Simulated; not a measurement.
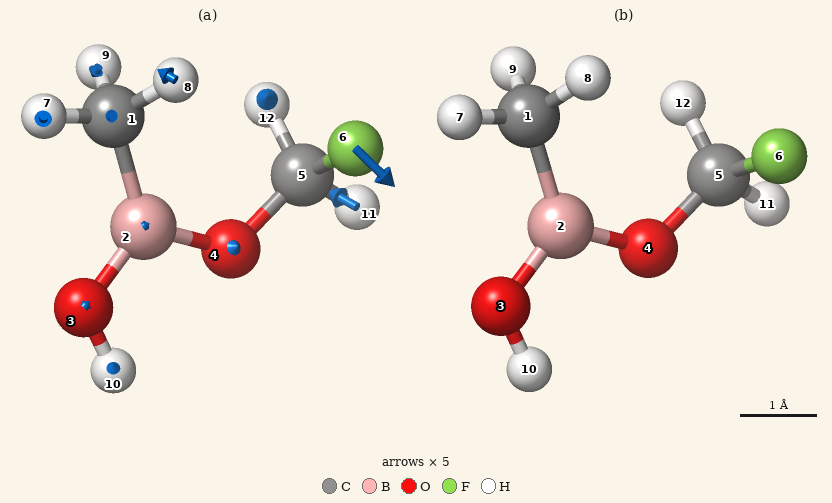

The structure of C$_{2}$H$_{6}$BFO$_{2}$ before (left) and after (right) a relaxation, at one scale. The blue arrows give the displacements, magnified 5 times.

Style: ball-and-stick. Shown from a free direction.

The start comes from PBE-D4/def2-SVP.

All numbers below come from an electronic-structure code, RKS PBE0-D4/def2-TZVP.

Input
```yaml
crystal:
  periodic: [false, false, false]
  atoms:
    - {symbol: C, position_ang: [-0.664669, -1.193226, -0.561156]}
    - {symbol: B, position_ang: [-0.496502, -0.254519, 0.692220]}
    - {symbol: O, position_ang: [-1.263850, -0.435605, 1.806670]}
    - {symbol: O, position_ang: [0.427676, 0.791440, 0.755038]}
    - {symbol: C, position_ang: [1.185415, 1.154791, -0.347560]}
    - {symbol: F, position_ang: [0.398161, 1.779389, -1.296956]}
    - {symbol: H, position_ang: [-1.494996, -1.911544, -0.428351]}
    - {symbol: H, position_ang: [-0.850254, -0.592944, -1.475311]}
    - {symbol: H, position_ang: [0.263136, -1.774833, -0.752556]}
    - {symbol: H, position_ang: [-1.048752, 0.232834, 2.485469]}
    - {symbol: H, position_ang: [1.959892, 1.877209, -0.008852]}
    - {symbol: H, position_ang: [1.661643, 0.271809, -0.834655]}
basis:
  gaussian: {orbitals: def2-TZVP}
hamiltonian: {xc: pbe0, dispersion: d4}
relax: {f_tol: 0.005, max_steps: 150}
```

Command:
```bash
dft run in.yaml --threads 4 --pin off --events-out ev --progress --plain --max-ram 10444MiB
```

Question: Summarise the run.

Answer: The energy falls by 1.14 kcal/mol in 11 accepted moves (12 points after the start). Largest force component: 0.56 eV/Å at the start, 0.0032 eV/Å at the end. The line search rejected the trial step at point 11 of the run, counted from 0. The forces were under the threshold at step 10 (counted from 0), but the run went on from there. F6 moves most after the best rigid fit: 0.15 Å. By element the largest moves are F 0.15 Å, H 0.14 Å, O 0.04 Å, C 0.03 Å, B 0.02 Å. Some distances before and after: C5–H12 1.115 → 1.095 Å, C1–H9 1.112 → 1.095 Å, C1–H7 1.106 → 1.090 Å, O3–H10 0.977 → 0.962 Å.

A run of the PBE0-D4/def2-TZVP relaxation behind this (12 atoms in its input) took 32 s on 4 threads of Intel Xeon Platinum 8488C. The host was shared with other jobs. The program was a development build.
